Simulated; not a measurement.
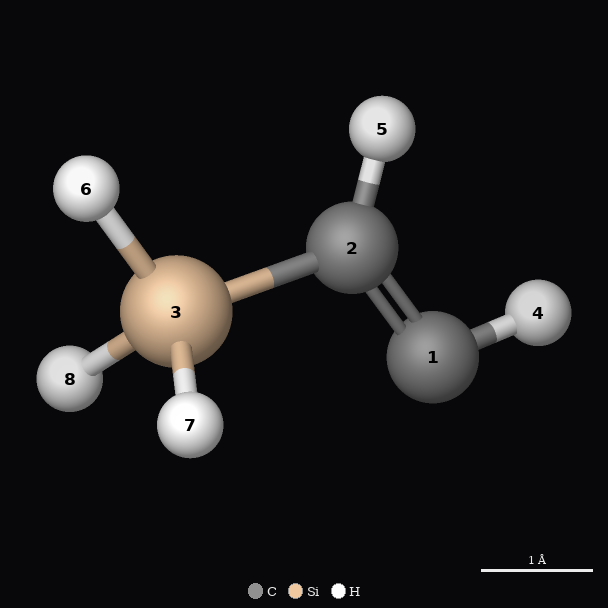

The atoms are numbered. State: charge −1, singlet. The computed structure is the end point of a PBE0-D4/def2-TZVPD optimisation. No frequency run is at hand to confirm it as a minimum.

Give the bond lengths.

```json
{"bond": "C1–C2", "length (Å)": "1.355", "order": "double"}
{"bond": "C1–H4", "length (Å)": "1.115", "order": "single"}
{"bond": "C2–Si3", "length (Å)": "1.836", "order": "single"}
{"bond": "C2–H5", "length (Å)": "1.108", "order": "single"}
{"bond": "Si3–H6", "length (Å)": "1.521", "order": "single"}
{"bond": "Si3–H7", "length (Å)": "1.501", "order": "single"}
{"bond": "Si3–H8", "length (Å)": "1.502", "order": "single"}
```

Timing: the PBE0-D4/def2-TZVPD relaxation behind this (8 atoms in its input) took 27 s on 2 threads of Arm Neoverse V1. The host was shared with other jobs. The program was a development build.
